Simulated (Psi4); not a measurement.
# Run report: SiO₂, single-point calculation (part 2 of 2)

The same run, continued: SiO₂, SMILES O=[Si]=O; FNO-CCSD(T)/cc-pVTZ, RHF (Psi4 1.11). The geometry was optimised with mp2/def2-SVP.

Geometry of the input (Å):
```
O  -0.5018  -0.3118  1.4138
Si -0.0002  0.0001  -0.0001
O  0.5017  0.3120  -1.4138
```

The program's output, continued
```
	total time  =          2 seconds =       0.03 minutes

        *****************************************************
        *                                                   *
        *                       CCSD                        *
        *                                                   *
        *****************************************************

  ==> Input parameters <==

        Freeze core orbitals?                 yes
        Use frozen natural orbitals?          yes
        r_convergence:                  1.000e-07
        e_convergence:                  1.000e-06
        Number of DIIS vectors:                 8
        Number of frozen core orbitals:         7
        Number of active occupied orbitals:     8
        Number of active virtual orbitals:     79
        Number of frozen virtual orbitals:      0

  ==> Memory <==

        available memory =                           1525.88 mb
        minimum memory requirements for CCSD =          9.26 mb
        (T) algorithm:                                  6.43 mb (low-memory)
        memory requirements for CCSD(T) =               6.43 mb

  ==> Define tiling <==

        v(ab,cd) diagrams will be evaluated in   1 blocks.
        v(ab,ci) diagrams will be evaluated in   1 blocks over ov2.
        v(ab,ci) diagrams will be evaluated in   1 blocks over ov.

  Allocate cpu memory (    85.44 mb).....done.
  Initialize cpu memory..................done.

  ==> MP4(SDQ) <==

        1st-order doubles amplitudes...............done.
        MP2 energy.................................done.
        MP3 energy.................................done.
        2nd-order singles and doubles amplitudes...done.
        MP4(SD)....................................done.
        MP4(Q).....................................done.

  Begin singles and doubles coupled cluster iterations

   Iter  DIIS          Energy       d(Energy)          |d(T)|     time
      0   0 1   -0.5805543077   -0.5805543077    0.0403260559        0
      1   1 1   -0.5747709074    0.0057834003    0.0261966608        0
      2   2 1   -0.5779260509   -0.0031551435    0.0141543080        1
      3   3 1   -0.5789570653   -0.0010310145    0.0040951068        0
      4   4 1   -0.5788150123    0.0001420530    0.0004810384        0
      5   5 1   -0.5787803966    0.0000346157    0.0002054810        0
      6   6 1   -0.5787911233   -0.0000107266    0.0000649967        1
      7   7 1   -0.5787890024    0.0000021208    0.0000271604        0
      8   8 1   -0.5787887928    0.0000002097    0.0000080734        0
      9   8 2   -0.5787893235   -0.0000005307    0.0000036801        0
     10   8 3   -0.5787891007    0.0000002228    0.0000014465        1
     11   8 4   -0.5787891513   -0.0000000506    0.0000005142        0
     12   8 5   -0.5787891563   -0.0000000050    0.0000001385        0
     13   8 6   -0.5787891501    0.0000000062    0.0000000366        1

  CCSD iterations converged!

        T1 diagnostic:                         0.024969244158
        D1 diagnostic:                         0.056885750612

        OS MP2 FNO correction:                -0.000000000000
        SS MP2 FNO correction:                 0.000000000000
        MP2 FNO correction:                   -0.000000000000

        OS MP2 correlation energy:            -0.435519232278
        SS MP2 correlation energy:            -0.157550407084
        MP2 correlation energy:               -0.593069639362
      * MP2 total energy:                   -439.307387907212

        OS MP2.5 correlation energy:          -0.434017975960
        SS MP2.5 correlation energy:          -0.144785369824
        MP2.5 correlation energy:             -0.578803345785
      * MP2.5 total energy:                 -439.293121613635

        OS MP3 correlation energy:            -0.432516719643
        SS MP3 correlation energy:            -0.132020332565
        MP3 correlation energy:               -0.564537052208
      * MP3 total energy:                   -439.278855320058

        OS MP4(SDQ) correlation energy:       -0.450278028588
        SS MP4(SDQ) correlation energy:       -0.127733576775
        MP4(SDQ) correlation energy:          -0.585448115817
      * MP4(SDQ) total energy:              -439.299766383667

        OS CCSD correlation energy:           -0.448103063636
        SS CCSD correlation energy:           -0.130686086447
        CCSD correlation energy:              -0.578789150083
      * CCSD total energy:                  -439.293107417934

  Total time for CCSD iterations:        2.34 s (user)
                                         1.44 s (system)
                                            4 s (total)

  Time per iteration:                    0.17 s (user)
                                         0.10 s (system)
                                         0.31 s (total)

	total time  =          5 seconds =       0.08 minutes

        ==> Resort (ov|vv) integrals for low-memory (T) computation <==

        *******************************************************
        *                                                     *
        *                      CCSD(T)                        *
        *                                                     *
        *******************************************************

        Using low-memory algorithm.

        num_threads:                      1
        available memory:        1525.88 mb
        memory requirements:        6.43 mb

        Number of abc combinations: 85320

        Computing (T) correction...

        % complete  total time
              10.0         0 s
              20.0         0 s
              30.0         1 s
              40.0         1 s
              50.0         2 s
              60.0         2 s
              70.0         3 s
              80.0         3 s
              90.0         4 s

        (T) energy                            -0.030188460775

        CCSD(T) correlation energy            -0.608977610857
      * CCSD(T) total energy                -439.323295878708

	total time  =          4 seconds =       0.07 minutes

  Variable Map:
  ----------------------------------------------------------------------------
  "(T) CORRECTION ENERGY"                  =>      -0.030188460775
  "CC D1 DIAGNOSTIC"                       =>       0.056885750612
  "CC T1 DIAGNOSTIC"                       =>       0.024969244158
  "CCSD CORRELATION ENERGY"                =>      -0.578789150083
  "CCSD DOUBLES ENERGY"                    =>      -0.578789150083
  "CCSD ITERATIONS"                        =>      14.000000000000
  "CCSD OPPOSITE-SPIN CORRELATION ENERGY"  =>      -0.448103063636
  "CCSD SAME-SPIN CORRELATION ENERGY"      =>      -0.130686086447
  "CCSD SINGLES ENERGY"                    =>       0.000000000000
  "CCSD TOTAL ENERGY"                      =>    -439.293107417934
  "CCSD(T) CORRELATION ENERGY"             =>      -0.608977610857
  "CCSD(T) TOTAL ENERGY"                   =>    -439.323295878708
  "CURRENT CORRELATION ENERGY"             =>      -0.608977610857
  "CURRENT ENERGY"                         =>    -439.323295878708
  "CURRENT REFERENCE ENERGY"               =>    -438.714318267851
  "DD SOLVATION ENERGY"                    =>       0.000000000000
  "HF KINETIC ENERGY"                      =>     438.312223677824
  "HF POTENTIAL ENERGY"                    =>    -877.026541945675
  "HF TOTAL ENERGY"                        =>    -438.714318267851
  "HF VIRIAL RATIO"                        =>       2.000917370240
  "MP2 CORRELATION ENERGY"                 =>      -0.593069639362
  "MP2 DOUBLES ENERGY"                     =>      -0.593069639362
  "MP2 OPPOSITE-SPIN CORRELATION ENERGY"   =>      -0.435519232278
  "MP2 SAME-SPIN CORRELATION ENERGY"       =>      -0.157550407084
  "MP2 SINGLES ENERGY"                     =>       0.000000000000
  "MP2 TOTAL ENERGY"                       =>    -439.307387907212
  "MP2.5 CORRELATION ENERGY"               =>      -0.578803345785
  "MP2.5 DOUBLES ENERGY"                   =>      -0.578803345785
  "MP2.5 OPPOSITE-SPIN CORRELATION ENERGY" =>      -0.434017975960
  "MP2.5 SAME-SPIN CORRELATION ENERGY"     =>      -0.144785369824
  "MP2.5 SINGLES ENERGY"                   =>       0.000000000000
  "MP2.5 TOTAL ENERGY"                     =>    -439.293121613635
  "MP3 CORRELATION ENERGY"                 =>      -0.564537052208
  "MP3 DOUBLES ENERGY"                     =>      -0.564537052208
  "MP3 OPPOSITE-SPIN CORRELATION ENERGY"   =>      -0.432516719643
  "MP3 SAME-SPIN CORRELATION ENERGY"       =>      -0.132020332565
  "MP3 SINGLES ENERGY"                     =>       0.000000000000
  "MP3 TOTAL ENERGY"                       =>    -439.278855320058
  "MP4(SDQ) CORRELATION ENERGY"            =>      -0.585448115817
  "MP4(SDQ) TOTAL ENERGY"                  =>    -439.299766383667
  "NUCLEAR REPULSION ENERGY"               =>      88.411692007060
  "ONE-ELECTRON ENERGY"                    =>    -783.805803705740
  "PCM POLARIZATION ENERGY"                =>       0.000000000000
  "PE ENERGY"                              =>       0.000000000000
  "SCF ITERATION ENERGY"                   =>    -438.714318267851
  "SCF ITERATIONS"                         =>      11.000000000000
  "SCF TOTAL ENERGY"                       =>    -438.714318267851
  "TWO-ELECTRON ENERGY"                    =>     256.679793430829

  Array Variable Map:
  ----------------------------------------------------------------------------
  "CURRENT DIPOLE"                         =>      -0.000464954247 ... -0.000001761204 1 by 3
  "SCF DIPOLE"                             =>      -0.000464954247 ... -0.000001761204 1 by 3
  "SCF TOTAL ENERGIES"                     =>    -437.468825745374 ... -438.714318267851 1 by 12

    Psi4 run time: 0:00:20.67
```

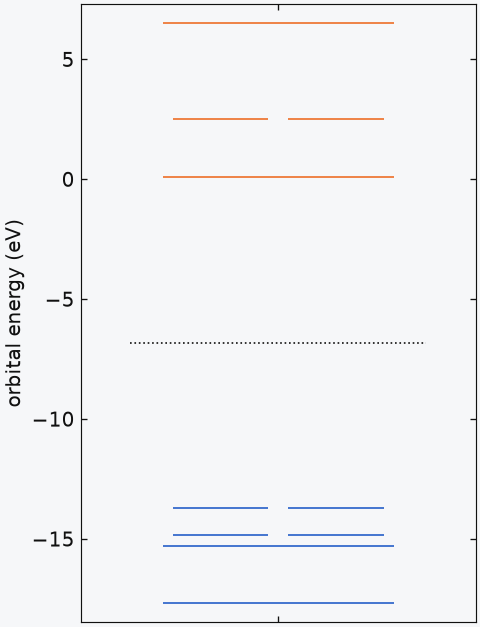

Fig. 1: Orbital energies near the frontier (SCF reference); the dotted line parts filled from empty levels, and levels within 0.02 eV of each other stand side by side. Highest filled −13.71 eV, lowest empty 0.09 eV, 13.80 eV apart.

Results in brief

```csv
quantity,value
outcome,converged
total energy,−439.323296 hartree
SCF energy,−438.714318 hartree
MP2 energy,−439.307388 hartree
CCSD energy,−439.293107 hartree
correlation energy,−0.608978 hartree
(T) correction,−0.030188 hartree
basis functions,94
T1 diagnostic,0.025
HOMO of the SCF reference,−13.71 eV
LUMO of the SCF reference,0.09 eV
hardware,"1 thread of INTEL XEON PLATINUM @ 2.10GHz (Emerald Rapids), 24 GiB of memory available, shared host"
wall time,22 s
peak memory,0.74 GiB
```

Also noted for this run: large T1.
